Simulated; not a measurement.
# Dielectric response of PbTe (001) films, part 4 of 5

How well do thin rocksalt PbTe (001) films screen a perpendicular field?

Plane-wave DFT, PBEsol, built-in PAW.

So far, ε from the nominal thickness: step 6 (response with the atoms held, 6 atoms, units 3) 19.2; step 14 (10 atoms, units 5) 20.1.

**18. Relaxing the film, 16 atoms, units 8**

This step: plane-wave DFT, PBEsol, built-in PAW.

System of this step: PbTe (001), 8 units. The cell holds 16 atoms: 8 Pb and 8 Te. Its edges and angles: a = 4.568 Å, b = 4.568 Å, c = 40.610 Å, α = 90.0°, β = 90.0°, γ = 90.0°. It derives from PbTe (rocksalt PbTe). Vacuum lies along c.

The next thickness, treated alike, so that differences show the interior and the faces cancel.

The input, input.yaml:

```yaml
crystal:
  lattice:
    - [4.56790981, 0.0, 0.0]
    - [0.0, 4.56790981, 0.0]
    - [0.0, 0.0, 40.61]
  atoms:
    - { symbol: Pb, position: [0.5, 0.5, 0.2216202906] }
    - { symbol: Te, position: [0.0, 0.0, 0.2216202906] }
    - { symbol: Pb, position: [0.0, 0.0, 0.3011573504] }
    - { symbol: Te, position: [0.5, 0.5, 0.3011573504] }
    - { symbol: Pb, position: [0.5, 0.5, 0.3806944102] }
    - { symbol: Te, position: [0.0, 0.0, 0.3806944102] }
    - { symbol: Pb, position: [0.0, 0.0, 0.4602314701] }
    - { symbol: Te, position: [0.5, 0.5, 0.4602314701] }
    - { symbol: Pb, position: [0.5, 0.5, 0.5397685299] }
    - { symbol: Te, position: [0.0, 0.0, 0.5397685299] }
    - { symbol: Pb, position: [0.0, 0.0, 0.6193055898] }
    - { symbol: Te, position: [0.5, 0.5, 0.6193055898] }
    - { symbol: Pb, position: [0.5, 0.5, 0.6988426496] }
    - { symbol: Te, position: [0.0, 0.0, 0.6988426496] }
    - { symbol: Pb, position: [0.0, 0.0, 0.7783797094] }
    - { symbol: Te, position: [0.5, 0.5, 0.7783797094] }
kpoints:
  mp_grid: { grid: [8, 8, 1] }
hamiltonian:
  xc: pbesol
scf:
  occupations: { method: fermi_dirac, width: 0.03 }
  convergence: { dr2_threshold: 1.0e-09 }
efield:
  axis: 3
  dipole_correction: true
  ramp_position: 0.97
  ramp_width: 0.06
relax:
  f_tol: 0.003
  max_steps: 100
output:
  write_potential: true
  write_density: true
  volumetric_format: npy
```

Run with:

```
$ dft run input.yaml --threads 4 --pin off --max-ram 12288MiB --backend cpu --events-out ev --progress --plain --runs-dir out
```

Numbers of over 12 decimals in the logs are rounded to 6 here.

Output:

```text
[...]
Crystal: 16 atoms, lattice volume = 847.360 Å³
Basis set: ecut = 420 eV, 16567 PW (Γ), exchange–correlation on 64×64×576 points (8 copies of the dense FFT grid, shifted against one another)
Bands: 144, of which v1, the nominal top of the filled ones, is band 120 counted from 1 (119 counted from 0)
Symmetry: 8 space group operations
k-points: 15 of 64
[...]
- { symbol: Pb, position: [0.5, 0.5, 0.541277] }
    - { symbol: Te, position: [0, 0.0, 0.539116] }
    - { symbol: Pb, position: [0, 0.0, 0.616966] }
    - { symbol: Te, position: [0.5, 0.5, 0.619535] }
    - { symbol: Pb, position: [0.5, 0.5, 0.701836] }
    - { symbol: Te, position: [0, 0.0, 0.697992] }
    - { symbol: Pb, position: [0, 0.0, 0.772881] }
    - { symbol: Te, position: [0.5, 0.5, 0.778078] }
[key lines of the parts left out:]
SCF converged after 9 iterations
Free energy (F): -149256.909126 eV
Fermi energy:    4.140309 eV
Dipole field:    D = 0.000004 V/Å  (p = 0.000019 e·Å, saw-weighted, corrected)
Work function:   Φ+ = 4.2432 eV   Φ− = 4.2433 eV
```

Elapsed: 6.8 min, on 4 threads of Arm Neoverse V1, shared host; peak memory 3 GiB.

Relaxation path:

```
step  energy less that of the first step (eV)  largest force component (eV/Å)
   1                                   0.0000                          0.4662
   2                                  -0.1360                          0.1237
   3                                  -0.1531                          0.0599
   4                                  -0.1556                          0.0146
   5                                  -0.1558                          0.0035
   6                                  -0.1558                          0.0020
```

The run keeps the 8 symmetry operations that it works with, so distortions that break them were not tested.

The atoms that moved most (Å):

```
atom     dx     dy      dz  length
 Pb1  0.000  0.000   0.223   0.223
Pb15  0.000  0.000  -0.223   0.223
Pb13  0.000  0.000   0.122   0.122
 Pb3  0.000  0.000  -0.122   0.122
Pb11  0.000  0.000  -0.095   0.095
 Pb5  0.000  0.000   0.095   0.095
 Pb7  0.000  0.000  -0.061   0.061
 Pb9  0.000  0.000   0.061   0.061
```

The relaxed structure:

```cif
data_structure
_symmetry_space_group_name_H-M 'P 1'
_symmetry_Int_Tables_number 1
_cell_length_a 4.5679
_cell_length_b 4.5679
_cell_length_c 40.6100
_cell_angle_alpha 90.000
_cell_angle_beta 90.000
_cell_angle_gamma 90.000
_cell_volume 847.36
loop_
_atom_site_label
_atom_site_type_symbol
_atom_site_fract_x
_atom_site_fract_y
_atom_site_fract_z
_atom_site_occupancy
Pb1 Pb 0.50000 0.50000 0.22712 1
Te2 Te 0.00000 0.00000 0.22192 1
Pb3 Pb 0.00000 0.00000 0.29816 1
Te4 Te 0.50000 0.50000 0.30201 1
Pb5 Pb 0.50000 0.50000 0.38303 1
Te6 Te 0.00000 0.00000 0.38046 1
Pb7 Pb 0.00000 0.00000 0.45872 1
Te8 Te 0.50000 0.50000 0.46088 1
Pb9 Pb 0.50000 0.50000 0.54128 1
Te10 Te 0.00000 0.00000 0.53912 1
Pb11 Pb 0.00000 0.00000 0.61697 1
Te12 Te 0.50000 0.50000 0.61954 1
Pb13 Pb 0.50000 0.50000 0.70184 1
Te14 Te 0.00000 0.00000 0.69799 1
Pb15 Pb 0.00000 0.00000 0.77288 1
Te16 Te 0.50000 0.50000 0.77808 1
```

The electron's electrostatic potential energy less the Fermi level oscillates, so the rows of the table below give means over windows of 2.5 Å about each position, cut where the curve ends. Its maxima inside the range that stand out by 2 % of the span (Å: eV): 13.8: -1.87, 20.3: -2.13, 26.8: -1.87. Its minima: 10.7: -3.24, 17.1: -2.79, 23.5: -2.79, 29.9: -3.24.

Running mean over 3.23 Å of the planar mean; the ramp of the sawtooth is left out. Table of electron's electrostatic potential energy less the Fermi level by z; means over each step:

```
z (Å)  electron's electrostatic potential energy less the Fermi level (eV)
  5.0                                                                 4.21
  7.5                                                                 1.03
 10.0                                                                -2.79
 12.5                                                                -2.37
 15.0                                                                -2.23
 17.5                                                                -2.63
 20.0                                                                -2.26
 22.5                                                                -2.56
 25.0                                                                -2.42
 27.5                                                                -2.16
 30.0                                                                -2.91
 32.5                                                               -0.406
 35.0                                                                 4.05
```

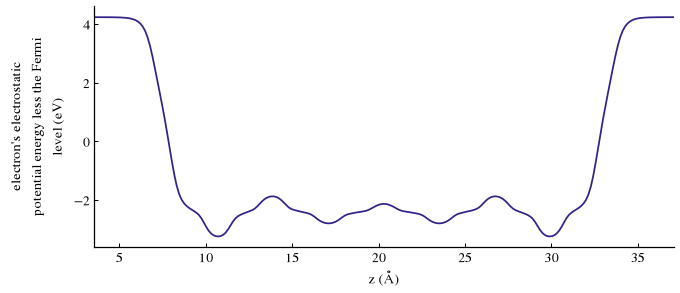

Electron's electrostatic potential energy less the Fermi level, plotted against z.

The relaxation took 6 steps and lowered the energy by 0.16 eV; the largest force on the free atoms ends at 0.0020 eV/Å.

The gap is 0.90 eV.

**19. The series together**

Times are for 4 threads of Arm Neoverse V1, shared host. The series side by side:

```
no.  units  gap by band count (eV)     time  memory (GiB)
  1      3                  0.8057     35 s           1.1
  2      5                  0.7978     97 s           1.7
  3      8                  0.9006  6.8 min           3.0
```

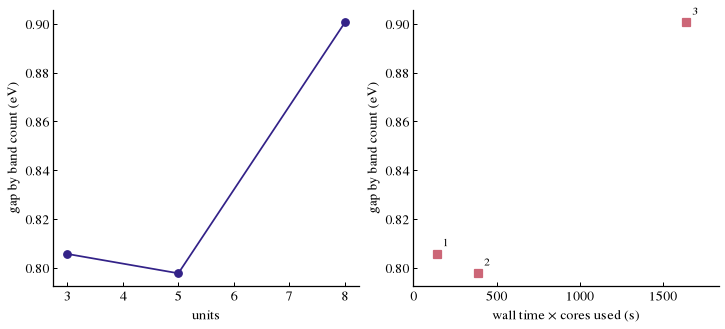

The series as plots; the last panel sets the first result against cost, with the runs numbered as in the table.

The valence density, planar mean (3) oscillates, so the rows of the table below give means over windows of 2 Å about each position, cut where the curve ends. Its maxima inside the range that stand out by 2 % of the span (Å: e/Å³): 9.1: 1.26, 12.2: 1.27, 15.4: 1.26. Its minima: 10.7: 0.0798, 13.7: 0.0798.

The runs together. The valence density, planar mean by z; means over each step:

```
z (Å)  3 (e/Å³)  5 (e/Å³)  8 (e/Å³)
    4    8.1e-6    7.5e-6    7.3e-6
    6   0.00163   0.00160   0.00159
    8     0.301     0.297     0.296
   10     0.431     0.435     0.437
   12     0.649     0.651     0.651
   14     0.216     0.177     0.164
   16     0.552     0.589     0.603
   18   0.00558     0.524     0.545
   20    2.7e-5     0.252     0.216
   22         0     0.649     0.657
   24         0    0.0279     0.119
```

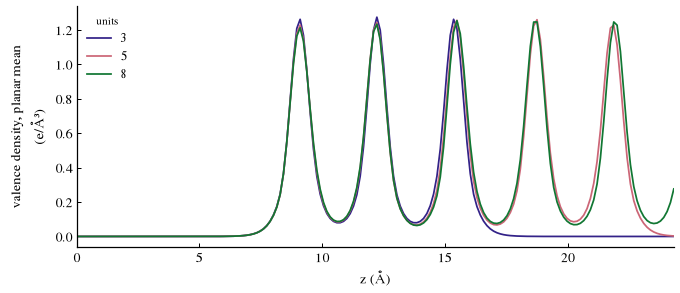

Valence density, planar mean against z.

**20. Single point on the relaxed film, 16 atoms, units 8**

The next thickness, treated alike, so that differences show the interior and the faces cancel.

The input, input.yaml:

```yaml
crystal:
  lattice:
    - [4.56790981, 0.0, 0.0]
    - [0.0, 4.56790981, 0.0]
    - [0.0, 0.0, 40.61]
  atoms:
    - { symbol: Pb, position: [0.5, 0.5, 0.2271186844] }
    - { symbol: Te, position: [0.0, 0.0, 0.221922251] }
    - { symbol: Pb, position: [0.0, 0.0, 0.2981635875] }
    - { symbol: Te, position: [0.5, 0.5, 0.3020080043] }
    - { symbol: Pb, position: [0.5, 0.5, 0.3830340707] }
    - { symbol: Te, position: [0.0, 0.0, 0.380464561] }
    - { symbol: Pb, position: [0.0, 0.0, 0.4587224922] }
    - { symbol: Te, position: [0.5, 0.5, 0.4608838849] }
    - { symbol: Pb, position: [0.5, 0.5, 0.541277464] }
    - { symbol: Te, position: [0.0, 0.0, 0.5391161474] }
    - { symbol: Pb, position: [0.0, 0.0, 0.6169659209] }
    - { symbol: Te, position: [0.5, 0.5, 0.6195354692] }
    - { symbol: Pb, position: [0.5, 0.5, 0.7018364681] }
    - { symbol: Te, position: [0.0, 0.0, 0.697991938] }
    - { symbol: Pb, position: [0.0, 0.0, 0.7728813538] }
    - { symbol: Te, position: [0.5, 0.5, 0.7780777027] }
kpoints:
  mp_grid: { grid: [8, 8, 1] }
hamiltonian:
  xc: pbesol
scf:
  occupations: { method: fermi_dirac, width: 0.03 }
  convergence: { dr2_threshold: 1.0e-09 }
efield:
  axis: 3
  dipole_correction: true
  ramp_position: 0.97
  ramp_width: 0.06
output:
  eigenvalues: true
  dos: { projected: true, e_range: [-7, 7] }
  write_potential: true
  write_density: true
  volumetric_format: npy
checkpoint:
  write: end8.run
  compress: false
  write_wavefunctions: false
```

Output:

```text
[...]
Crystal: 16 atoms, lattice volume = 847.360 Å³
Basis set: ecut = 420 eV, 16567 PW (Γ)
Bands: 144, of which v1, the nominal top of the filled ones, is band 120 counted from 1 (119 counted from 0)
Symmetry: 8 space group operations
k-points: 15 of 64
[...]
k-point 0: bands = [... 116 lower, 2.5573, 2.7647, 3.0350, 3.2864, 5.5332, 5.8530, 6.1726, 6.9446, ... 20 higher]
  k-point 1: bands = [... 116 lower, 2.6207, 2.8032, 3.0059, 3.2701, 5.4549, 5.6613, 6.1736, 6.7232, ... 20 higher]
  k-point 2: bands = [... 116 lower, 3.0719, 3.1690, 3.2311, 3.2487, 5.1834, 5.3495, 5.8451, 5.9321, ... 20 higher]
  k-point 14: bands = [... 116 lower, 2.3870, 2.3870, 3.1887, 3.1887, 5.6547, 5.6547, 6.6667, 6.6667, ... 20 higher]
[key lines of the parts left out:]
SCF converged after 15 iterations
Free energy (F): -149256.909163 eV
Fermi energy:    4.140312 eV
Dipole field:    D = 0.000015 V/Å  (p = 0.000070 e·Å, saw-weighted, corrected)
Work function:   Φ+ = 4.2430 eV   Φ− = 4.2436 eV
```

It took 1.7 min on 4 threads; peak memory 3.5 GiB.

Running mean over 3.23 Å of the planar mean; the ramp of the sawtooth is left out. Electron's electrostatic potential energy less the Fermi level against z:

```
z (Å)  electron's electrostatic potential energy less the Fermi level (eV)
    4                                                                 4.24
    6                                                                 4.12
    8                                                               -0.556
   10                                                                -2.89
   12                                                                -2.50
   14                                                                -1.88
   16                                                                -2.47
   18                                                                -2.55
   20                                                                -2.16
   22                                                                -2.43
   24                                                                -2.71
   26                                                                -2.15
   28                                                                -2.36
   30                                                                -3.23
   32                                                                -1.99
   34                                                                 3.58
   36                                                                 4.24
```

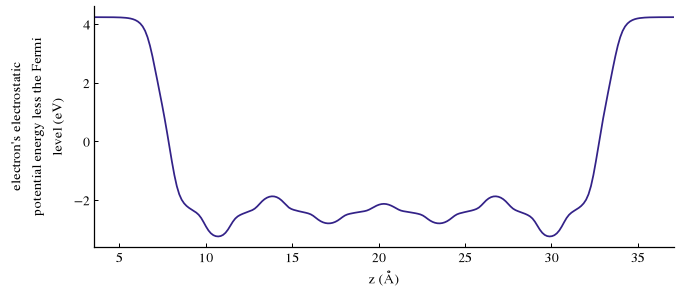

Electron's electrostatic potential energy less the Fermi level against z.

The gap is 0.90 eV.

**21. Single point, 16 atoms, units 8, field 0.1 V/Å**

Changes to input.yaml since step 20:

```diff
@@ -28,3 +28,3 @@
   occupations: { method: fermi_dirac, width: 0.03 }
-  convergence: { dr2_threshold: 1.0e-09 }
+  convergence: { dr2_threshold: 1.0e-10 }
 efield:
@@ -34,5 +34,4 @@
   ramp_width: 0.06
+  amplitude: 0.1
 output:
-  eigenvalues: true
-  dos: { projected: true, e_range: [-7, 7] }
   write_potential: true
@@ -40,5 +39 @@
   volumetric_format: npy
-checkpoint:
-  write: end8.run
-  compress: false
-  write_wavefunctions: false
```

Output:

```text
[...]
Crystal: 16 atoms, lattice volume = 847.360 Å³
Basis set: ecut = 420 eV, 16567 PW (Γ)
Bands: 144, of which v1, the nominal top of the filled ones, is band 120 counted from 1 (119 counted from 0)
Symmetry: 8 space group operations
k-points: 15 of 64
[...]
k-point 0: bands = [... 116 lower, 2.5555, 2.7637, 3.0349, 3.2881, 5.5291, 5.8532, 6.1716, 6.9441, ... 20 higher]
  k-point 1: bands = [... 116 lower, 2.6330, 2.8020, 3.0061, 3.2717, 5.4502, 5.6626, 6.1725, 6.7227, ... 20 higher]
  k-point 2: bands = [... 116 lower, 3.0724, 3.1689, 3.2156, 3.2667, 5.1794, 5.3507, 5.8428, 5.9242, ... 20 higher]
  k-point 14: bands = [... 116 lower, 2.3822, 2.3912, 3.1700, 3.2079, 5.6355, 5.6719, 6.6641, 6.6682, ... 20 higher]
[key lines of the parts left out:]
SCF converged after 18 iterations
Free energy (F): -149256.923381 eV
Fermi energy:    4.145635 eV
Dipole field:    D = 0.060719 V/Å  (p = 0.284336 e·Å, saw-weighted, corrected)
```

Wall time 1.9 min (4 threads); peak memory 3.5 GiB; 7.7 min of CPU time.

The dipole is 0.284 e·Å, and the gap on the mesh 0.875 eV.

**22. Single point, 16 atoms, units 8, field -0.1 V/Å**

Changes to input.yaml since step 21:

```diff
@@ -34,3 +34,3 @@
   ramp_width: 0.06
-  amplitude: 0.1
+  amplitude: -0.1
 output:
```

Output:

```text
[...]
Crystal: 16 atoms, lattice volume = 847.360 Å³
Basis set: ecut = 420 eV, 16567 PW (Γ)
Bands: 144, of which v1, the nominal top of the filled ones, is band 120 counted from 1 (119 counted from 0)
Symmetry: 8 space group operations
k-points: 15 of 64
[...]
k-point 0: bands = [... 116 lower, 2.5555, 2.7637, 3.0349, 3.2881, 5.5291, 5.8532, 6.1716, 6.9441, ... 20 higher]
  k-point 1: bands = [... 116 lower, 2.6330, 2.8020, 3.0061, 3.2717, 5.4502, 5.6626, 6.1725, 6.7227, ... 20 higher]
  k-point 2: bands = [... 116 lower, 3.0724, 3.1689, 3.2156, 3.2667, 5.1794, 5.3507, 5.8428, 5.9242, ... 20 higher]
  k-point 14: bands = [... 116 lower, 2.3822, 2.3912, 3.1700, 3.2079, 5.6355, 5.6719, 6.6641, 6.6682, ... 20 higher]
[key lines of the parts left out:]
SCF converged after 19 iterations
Free energy (F): -149256.923381 eV
Fermi energy:    4.145637 eV
Dipole field:    D = -0.060721 V/Å  (p = -0.284345 e·Å, saw-weighted, corrected)
```

The job ended after 1.9 min (4 threads; peak memory 3.5 GiB).

The dipole is -0.284 e·Å, and the gap on the mesh 0.875 eV.

**23. Response with the atoms held, 16 atoms, units 8**

This step: plane-wave DFT, PBEsol, built-in PAW; response to a field along the normal, atoms held.

Local field over the applied field, running mean. From the potentials at -0.1 and 0.1 V/Å; running mean over 3.23 Å, taken twice. Table of local field over applied field by z:

```
z (Å)  local field over applied field
    6                           0.843
    8                           0.396
   10                          0.0690
   12                          0.0383
   14                          0.0526
   16                          0.0369
   18                          0.0322
   20                          0.0403
   22                          0.0349
   24                          0.0323
   26                          0.0491
   28                          0.0442
   30                          0.0385
   32                           0.259
   34                           0.731
   36                           0.977
```

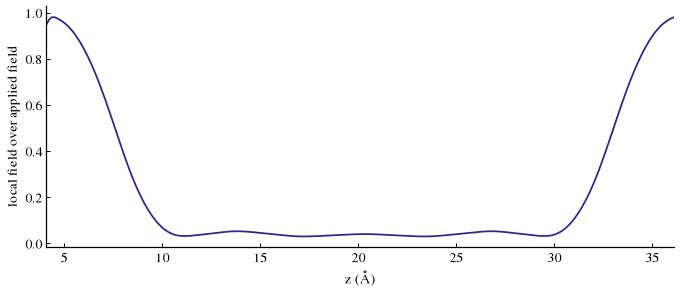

Local field over applied field, plotted against z.

The induced dipole is that of a conductor 24.66 Å thick.

**24. Field on, atoms free, 16 atoms, units 8, field 0.05 V/Å**

This step: plane-wave DFT, PBEsol, built-in PAW.

The same pair of relaxations in the field for this thickness.

Changes to input.yaml since step 22:

```diff
@@ -34,3 +34,6 @@
   ramp_width: 0.06
-  amplitude: -0.1
+  amplitude: 0.05
+relax:
+  f_tol: 0.0006
+  max_steps: 70
 output:
```

Output:

```text
[...]
Crystal: 16 atoms, lattice volume = 847.360 Å³
Basis set: ecut = 420 eV, 16567 PW (Γ), exchange–correlation on 64×64×576 points (8 copies of the dense FFT grid, shifted against one another)
Bands: 144, of which v1, the nominal top of the filled ones, is band 120 counted from 1 (119 counted from 0)
Symmetry: 8 space group operations
k-points: 15 of 64
[...]
- { symbol: Te, position: [0.5, 0.5, 0.460854] }
    - { symbol: Pb, position: [0.5, 0.5, 0.541307] }
    - { symbol: Te, position: [0, 0.0, 0.539095] }
    - { symbol: Pb, position: [0, 0.0, 0.617007] }
    - { symbol: Te, position: [0.5, 0.5, 0.619503] }
    - { symbol: Pb, position: [0.5, 0.5, 0.701864] }
    - { symbol: Te, position: [0, 0.0, 0.697975] }
    - { symbol: Pb, position: [0, 0.0, 0.772912] }
    - { symbol: Te, position: [0.5, 0.5, 0.778019] }
[key lines of the parts left out:]
SCF converged after 9 iterations
Free energy (F): -149256.912787 eV
Fermi energy:    4.140465 eV
Dipole field:    D = 0.031255 V/Å  (p = 0.146359 e·Å, saw-weighted, corrected)
```

It took 3.5 min on 4 threads; peak memory 3 GiB; 14 min of CPU time.

The relaxation took 3 steps and lowered the energy by 1.1e-4 eV; the largest force on the free atoms ends at 3.2e-4 eV/Å.

The dipole is 0.146 e·Å, and the gap on the mesh 0.899 eV.

**25. Field on, atoms free, 16 atoms, units 8, field -0.05 V/Å**

The opposite sign, again from the field-free geometry; the difference of the two cancels what relaxes without a field.

Changes to input.yaml since step 24:

```diff
@@ -34,3 +34,3 @@
   ramp_width: 0.06
-  amplitude: 0.05
+  amplitude: -0.05
 relax:
```

Output:

```text
[...]
Crystal: 16 atoms, lattice volume = 847.360 Å³
Basis set: ecut = 420 eV, 16567 PW (Γ), exchange–correlation on 64×64×576 points (8 copies of the dense FFT grid, shifted against one another)
Bands: 144, of which v1, the nominal top of the filled ones, is band 120 counted from 1 (119 counted from 0)
Symmetry: 8 space group operations
k-points: 15 of 64
[...]
- { symbol: Te, position: [0.5, 0.5, 0.460905] }
    - { symbol: Pb, position: [0.5, 0.5, 0.541241] }
    - { symbol: Te, position: [0, 0.0, 0.539146] }
    - { symbol: Pb, position: [0, 0.0, 0.616927] }
    - { symbol: Te, position: [0.5, 0.5, 0.619585] }
    - { symbol: Pb, position: [0.5, 0.5, 0.701817] }
    - { symbol: Te, position: [0, 0.0, 0.697993] }
    - { symbol: Pb, position: [0, 0.0, 0.772850] }
    - { symbol: Te, position: [0.5, 0.5, 0.778124] }
[key lines of the parts left out:]
SCF converged after 9 iterations
Free energy (F): -149256.912787 eV
Fermi energy:    4.140465 eV
Dipole field:    D = -0.031254 V/Å  (p = -0.146357 e·Å, saw-weighted, corrected)
```

Elapsed: 3.5 min, on 4 threads; peak memory 3 GiB; 14 min of CPU time.

The relaxation took 3 steps and lowered the energy by 1.1e-4 eV; the largest force on the free atoms ends at 3.2e-4 eV/Å.

The dipole is -0.146 e·Å, and the gap on the mesh 0.899 eV.

**26. Response with the atoms relaxed, 16 atoms, units 8**

This step: plane-wave DFT, PBEsol, built-in PAW; response to a field along the normal, atoms relaxed.

Local field over the applied field, running mean. From the potentials at -0.05 and 0.05 V/Å; running mean over 3.23 Å, taken twice. The local field over applied field by z:

```
z (Å)  local field over applied field
    6                           0.847
    8                           0.395
   10                          0.0369
   12                         0.00608
   14                          0.0311
   16                          2.1e-4
   18                        -0.00794
   20                          0.0182
   22                         0.00766
   24                        -0.00469
   26                          0.0359
   28                          0.0180
   30                         0.00479
   32                           0.251
   34                           0.726
   36                           0.972
```

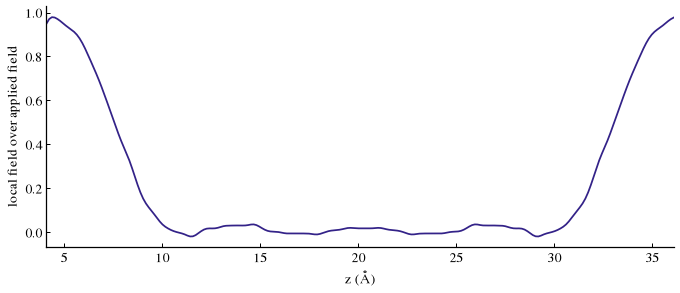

Local field over applied field, plotted against z.

The induced dipole is that of a conductor 25.38 Å thick.

(Part 4 of 5 ends here.)

[Logs are printed without paths, hosts, clocks, repeated set-up lines and the standing remarks that a program may print on its own settings, such as how far it seeks lower states.]

[Hosts, paths, dates, database ids (printed as entryN), source tags and the programs' standing remarks are cut or masked in the printed files.]

[Maps of the electrostatic potential energy from the program leave out the sawtooth potential of an applied field or a dipole correction, so their vacuum need not be flat; planar profiles and work functions include it.]
